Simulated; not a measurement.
SiC: single-point calculation

The run: single-point calculation of SiC (20 atoms in the cell). Method and program: DFT, PBE, plane waves, PAW.

The structure was built on a prototype by a generator; it need not be a known phase. The run did not end well.

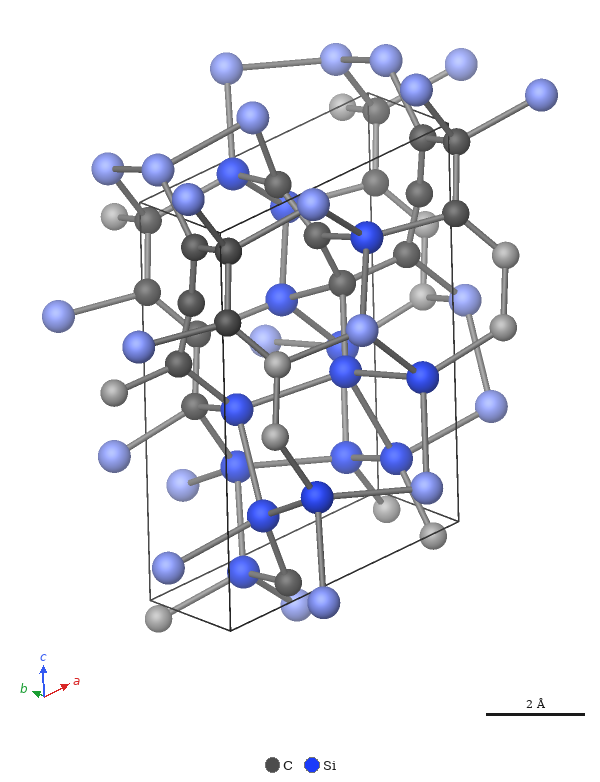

Fig. 1: The structure (ball-and-stick view of the cell of the calculation, seen slightly off an axis; neighbours outside the cell are drawn fainter). An atom can appear more than once, as a periodic image.

Input:
```yaml
crystal:
  lattice:
    - [2.499049, 2.53213, 4.68731]
    - [-2.544643, -2.533341, 4.734657]
    - [6.644185, -4.160246, 2.310318]
  atoms:
    - { symbol: C, position: [0.2031119063, 0.9120415756, 0.6195771002], spin: 4.0 }
    - { symbol: C, position: [0.0030576141, 0.3954549885, 0.7924273392], spin: -1.0 }
    - { symbol: C, position: [0.0403540888, 0.0189624369, 0.9412126428], spin: -1.0 }
    - { symbol: C, position: [0.6980751762, 0.5083788269, 0.6418227481], spin: 0.5 }
    - { symbol: C, position: [0.4350922578, 0.5222044453, 0.9616580312], spin: -4.0 }
    - { symbol: C, position: [0.5573091046, 0.3969058414, 0.8097838265], spin: -4.0 }
    - { symbol: C, position: [0.0091546346, 0.9629322916, 0.7742867873], spin: -0.5 }
    - { symbol: C, position: [0.1735029379, 0.8791190682, 0.4488956221], spin: -2.0 }
    - { symbol: C, position: [0.9686919149, 0.4745877044, 0.6430194819], spin: -1.0 }
    - { symbol: C, position: [0.9877475076, 0.2884494199, 0.9449603932], spin: -1.0 }
    - { symbol: Si, position: [0.6541538993, 0.0564443391, 0.8040379788], spin: 0.5 }
    - { symbol: Si, position: [0.3838848766, 0.9817349765, 0.2312220664], spin: -4.0 }
    - { symbol: Si, position: [0.2395848948, 0.5428778708, 0.4483552928], spin: -0.5 }
    - { symbol: Si, position: [0.8533820431, 0.9782306608, 0.4036138996], spin: -0.5 }
    - { symbol: Si, position: [0.9017393335, 0.4760526414, 0.1485001044], spin: 4.0 }
    - { symbol: Si, position: [0.5483256793, 0.8403763979, 0.616531978], spin: 1.0 }
    - { symbol: Si, position: [0.3578015015, 0.8573095192, 0.9838858812], spin: 1.0 }
    - { symbol: Si, position: [0.8255866359, 0.8834037754, 0.1409924893], spin: 1.0 }
    - { symbol: Si, position: [0.6602491217, 0.3849535471, 0.4401447593], spin: 4.0 }
    - { symbol: Si, position: [0.2872373029, 0.3860317326, 0.1804556985], spin: 1.0 }
basis:
  ecutwfc: 420
  precision: f64
kpoints:
  mp_grid: { grid: [7, 7, 4] }
hamiltonian:
  xc: pbe
scf:
  occupations: { method: gaussian, width: 0.1 }
  eigensolver: { kind: davidson }
output:
  forces: true
  eigenvalues: true
  stress: true
magnetization:
  spin_polarized: true
```

Machine: 4 threads of Intel Xeon (Granite Rapids), 32 GiB of memory available, shared host.

Run as:
```bash
dft run input.yaml --threads 4 --pin off --max-ram 9216MiB --backend cpu --events-out ev --progress --plain --runs-dir out
```

What the program printed:
```
Engine: dft, x86_64-unknown-linux-gnu
Pseudopotentials: kind: paw
Pseudopotential: C, paw, valence charge 4, recommended cutoff 420 eV (normal), C.paw
Pseudopotential: Si, paw, valence charge 4, recommended cutoff 420 eV (normal), Si.paw
Functional definition: PBE
  parameter kappa = 0.804
  parameter beta = 0.06672455060314922
  exchange = pbe_x(kappa = kappa, mu = beta*pi^2/3)
  correlation = pbe_c(beta = beta)
Crystal: 20 atoms, lattice volume = 257.658 Å³
Basis set: ecut = 420 eV, 5021 PW (Γ), exchange–correlation on 80×80×120 points (8 copies of the dense FFT grid, shifted against one another)
Bands: 79, of which v1, the nominal top of the filled ones, is band 40 counted from 1 (39 counted from 0)
Symmetry: 1 space group operations
Space group: P1 (ITA 1), of the structure as read, at distance tolerance 6.4e-5 Å
Magnetic group: BNS 1.1 (UNI 1), of the structure as read, at distance tolerance 6.4e-5 Å
k-points: 99 of 196 (time reversal used)
Non-local potential: C, projectors of the file, l = 0: 2, l = 1: 2, l = 2: 1
Non-local potential: Si, projectors of the file, l = 0: 2, l = 1: 2, l = 2: 2
PAW form: soft (Blöchl's): semilocal exchange-correlation on the pseudo side does not see the compensation charge
PAW one-centre angular grid: C, 110 points (default); XC on 64 Gauss nodes
PAW one-centre angular grid: Si, 110 points (default); XC on 64 Gauss nodes
Initial density: superposition of atomic densities (chi_scale 0.1, normalization cell)
Starting moments: Σ|m| = 36.5 μB on 20 of 20 sites
Initial wavefunctions: pseudopotential atomic-orbital guess
Functional: x = pbe(κ = 0.804, μ = 0.2195149727645171), c = pbe(β = 0.06672455060314922)
iter 1 solved again at ethr=4.46e-2 eV; its pass at ethr=1.00e-1 eV (dr2=3.56e1 eV) is discarded
SCF iter   1: F=—  HF=-8845.590458 eV  |F-HF|=—  |Δ(HF+E_count)|=         —  Δρ=1.04e-1 (↑1.04e-1 ↓7.43e-2)  dr2=3.56e1  dr2_m=1.37e1  M=-0.218 μB ∫|m|=6.603 μB  β_m=0.30  ethr=4.46e-2  ⟨swp⟩=2.0  Hψ=89365  notcnv=0
preconditioner: auto → Kerker (q_TF=auto, 2.245 Å⁻¹)  [metal: Δε(μ)=0.002 eV  Ē_g=13.306 eV  σ=0.100 eV  W_gap=0.01  n_scr=48 (ndim 8)  ℏωp=20.7 eV  f_vac=0.000  D(μ)=3.09/eV (n_scr^D=16)]
spin=Collinear: Kerker preconditioning applied to the charge; magnetization (m = ρ↑ − ρ↓) channel mixes plain (no charge-response kernel on spin).
SCF iter   2: F=—  HF=-8850.429644 eV  |F-HF|=—  |Δ(HF+E_count)|=    4.84e0  Δρ=7.50e-2 (↑7.50e-2 ↓5.92e-2)  dr2=1.47e1  dr2_m=8.22e0  M=-0.081 μB ∫|m|=4.867 μB  β_m=0.30  ethr=4.45e-2  ⟨swp⟩=2.2  Hψ=31315  notcnv=0  defer=1
iter 3 solved again at ethr=1.45e-3 eV; its pass at ethr=1.84e-2 eV (dr2=1.16e0 eV) is discarded
SCF iter   3: F=—  HF=-8851.766123 eV  |F-HF|=—  |Δ(HF+E_count)|=    1.34e0  Δρ=4.83e-2 (↑4.53e-2 ↓4.83e-2)  dr2=1.18e0  dr2_m=4.87e0  M=-0.000 μB ∫|m|=3.723 μB  β_m=0.30  ethr=1.45e-3  ⟨swp⟩=3.8  Hψ=69644  notcnv=0  defer=85
SCF iter   4: F=—  HF=-8854.330959 eV  |F-HF|=—  |Δ(HF+E_count)|=    2.56e0  Δρ=3.59e-2 (↑3.39e-2 ↓3.59e-2)  dr2=3.59e-1  dr2_m=2.80e0  M=-0.000 μB ∫|m|=2.947 μB  β_m=0.30  ethr=1.45e-3  ⟨swp⟩=5.1  Hψ=36082  notcnv=0  defer=134
SCF iter   5: F=—  HF=-8855.864808 eV  |F-HF|=—  |Δ(HF+E_count)|=    1.53e0  Δρ=2.66e-2 (↑2.66e-2 ↓2.59e-2)  dr2=7.14e-2  dr2_m=1.62e0  M=-0.000 μB ∫|m|=2.320 μB  β_m=0.30  ethr=4.48e-4  ⟨swp⟩=5.2  Hψ=40749  notcnv=0  defer=91
SCF iter   6: F=—  HF=-8856.744130 eV  |F-HF|=—  |Δ(HF+E_count)|=   8.79e-1  Δρ=2.01e-2 (↑2.00e-2 ↓2.01e-2)  dr2=1.31e-2  dr2_m=9.46e-1  M=-0.000 μB ∫|m|=1.841 μB  β_m=0.30  ethr=8.93e-5  ⟨swp⟩=3.7  Hψ=36235  notcnv=0  defer=39
SCF iter   7: F=—  HF=-8857.247613 eV  |F-HF|=—  |Δ(HF+E_count)|=   5.03e-1  Δρ=1.54e-2 (↑1.53e-2 ↓1.54e-2)  dr2=6.72e-3  dr2_m=5.58e-1  M=-0.000 μB ∫|m|=1.469 μB  β_m=0.30  ethr=1.64e-5  ⟨swp⟩=3.8  Hψ=36237  notcnv=0  defer=33
Mixer restart at iter 7: flushing history
spin-set hold released at iteration 7 (site moments contracting): the magnetisation degrees of freedom join the quasi-Newton model from the next iteration; the mixer history was flushed
SCF iter   8: F=—  HF=-8857.540017 eV  |F-HF|=—  |Δ(HF+E_count)|=   2.92e-1  Δρ=1.19e-2 (↑1.18e-2 ↓1.19e-2)  dr2=4.82e-3  dr2_m=3.32e-1  M=-0.000 μB ∫|m|=1.178 μB  β_m=0.65  ethr=8.40e-6  ⟨swp⟩=3.4  Hψ=35378  notcnv=0  defer=30
SCF iter   9: F=—  HF=-8857.975521 eV  |F-HF|=—  |Δ(HF+E_count)|=   4.36e-1  Δρ=1.33e-3 (↑1.33e-3 ↓1.20e-3)  dr2=6.80e-4  dr2_m=3.69e-3  M=0.000 μB ∫|m|=0.175 μB  β_m=0.82  ethr=6.03e-6  ⟨swp⟩=5.2  Hψ=55046  notcnv=0  defer=35
SCF iter  10: F=—  HF=-8857.981929 eV  |F-HF|=—  |Δ(HF+E_count)|=   6.41e-3  Δρ=5.79e-4 (↑4.25e-4 ↓5.79e-4)  dr2=3.19e-4  dr2_m=5.71e-4  M=0.000 μB ∫|m|=0.070 μB  β_m=0.91  ethr=8.50e-7  ⟨swp⟩=4.0  Hψ=32556  notcnv=0
SCF iter  11: F=—  HF=-8857.983088 eV  |F-HF|=—  |Δ(HF+E_count)|=   1.16e-3  Δρ=2.45e-4 (↑2.45e-4 ↓7.38e-5)  dr2=1.83e-4  dr2_m=4.47e-5  M=0.000 μB ∫|m|=0.020 μB  β_m=0.88  ethr=3.99e-7  ⟨swp⟩=3.5  Hψ=31861  notcnv=0
SCF iter  12: F=—  HF=-8857.983140 eV  |F-HF|=—  |Δ(HF+E_count)|=   5.16e-5  Δρ=7.66e-5 (↑4.93e-5 ↓7.66e-5)  dr2=1.73e-5  dr2_m=8.00e-6  M=-0.000 μB ∫|m|=0.010 μB  β_m=0.94  ethr=2.29e-7  ⟨swp⟩=2.6  Hψ=27010  notcnv=0
SCF iter  13: F=—  HF=-8857.980715 eV  |F-HF|=—  |Δ(HF+E_count)|=   2.42e-3  Δρ=2.99e-5 (↑2.99e-5 ↓2.24e-5)  dr2=3.49e-6  dr2_m=9.14e-7  M=-0.000 μB ∫|m|=0.002 μB  β_m=0.95  ethr=2.16e-8  ⟨swp⟩=3.2  Hψ=31526  notcnv=0
SCF iter  14: F=—  HF=-8857.980717 eV  |F-HF|=—  |Δ(HF+E_count)|=   1.50e-6  Δρ=6.50e-6 (↑6.47e-6 ↓6.50e-6)  dr2=5.16e-7  dr2_m=5.37e-8  M=-0.000 μB ∫|m|=0.001 μB  β_m=0.97  ethr=4.36e-9  ⟨swp⟩=3.0  Hψ=29830  notcnv=0
SCF iter  15: F=—  HF=-8857.980717 eV  |F-HF|=—  |Δ(HF+E_count)|=   9.18e-8  Δρ=2.97e-6 (↑2.97e-6 ↓2.65e-6)  dr2=1.21e-7  dr2_m=7.18e-9  M=-0.000 μB ∫|m|=0.000 μB  β_m=0.98  ethr=6.45e-10  ⟨swp⟩=3.0  Hψ=26128  notcnv=0
SCF iter  16: F=—  HF=-8857.980717 eV  |F-HF|=—  |Δ(HF+E_count)|=   8.24e-9  Δρ=1.49e-6 (↑1.49e-6 ↓1.41e-6)  dr2=3.34e-8  dr2_m=2.00e-9  M=0.000 μB ∫|m|=0.000 μB  β_m=0.99  ethr=1.51e-10  ⟨swp⟩=2.5  Hψ=23777  notcnv=0
SCF iter  17: F=—  HF=-8857.980717 eV  |F-HF|=—  |Δ(HF+E_count)|=   3.25e-9  Δρ=8.31e-7 (↑8.31e-7 ↓6.83e-7)  dr2=6.46e-9  dr2_m=2.81e-10  M=0.000 μB ∫|m|=0.000 μB  β_m=0.89  ethr=4.18e-11  ⟨swp⟩=3.0  Hψ=24572  notcnv=0
```

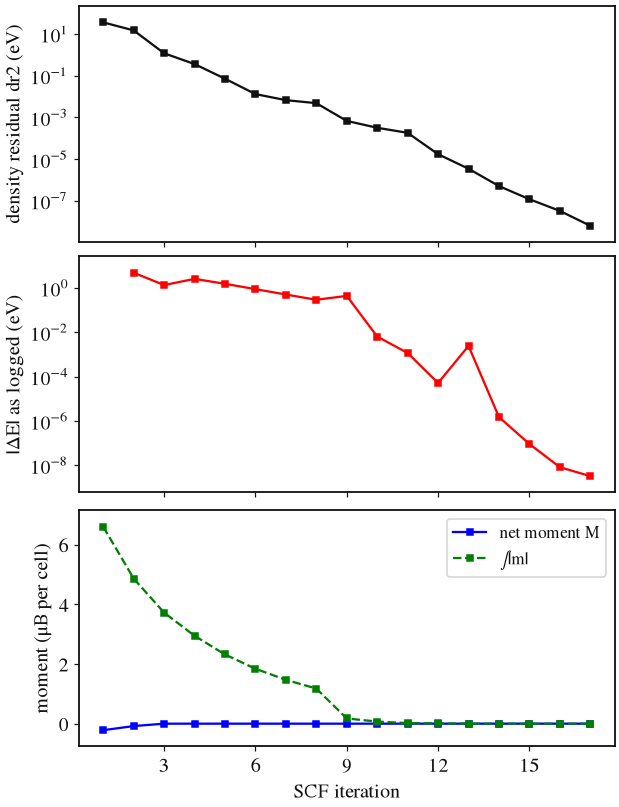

Fig. 2: Convergence of the self-consistent field: density residual dr2, size of the energy change and magnetic moment against the SCF iteration. The run ended after 17 iterations. The net moment goes from −0.2 to 0.0 μB per cell, and ∫|m| falls to zero.

Outcome:

```tsv
quantity	value
outcome	stopped at the time limit
space group (tolerance 0.01 Å)	P1 (1)
wall time	2.1 min (CPU time 8.1 min)
peak memory	2 GiB
```

What went wrong:

Settings chosen away from the usual ones: magnetization set to {"spin_polarized": true}; scf.eigensolver.kind set to davidson; basis.precision set to f64. The run was cut off by its time limit, so the output is incomplete.
